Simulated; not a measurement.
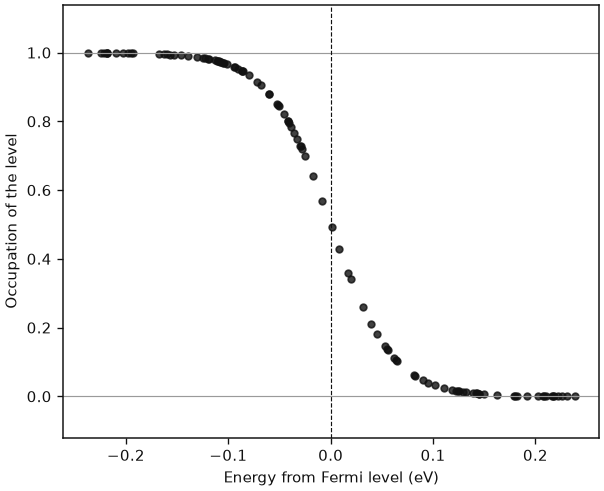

Occupations of the one-electron levels of the k mesh against their energy, from a run on Hg$_{2}$Sb$_{2}$Pt, space group Immm (No. 71), 5 atoms in the cell, K2Te2Pd-71 type type, with the program.

Name the smearing function and its width.

Answer. Fermi-Dirac smearing with a width of 0.03 eV. The occupations stay between 0 and 1 and have long exponential tails; the slope at the Fermi level is 1/(4 × width).

Cost: the r2SCAN+rVV10 single point behind this (5 atoms in its input) needed 1.7 min (wall time) on 2 threads of AMD EPYC (Zen 3), with a peak memory of 1.7 GiB. The host was shared with other jobs. The program was a development build.
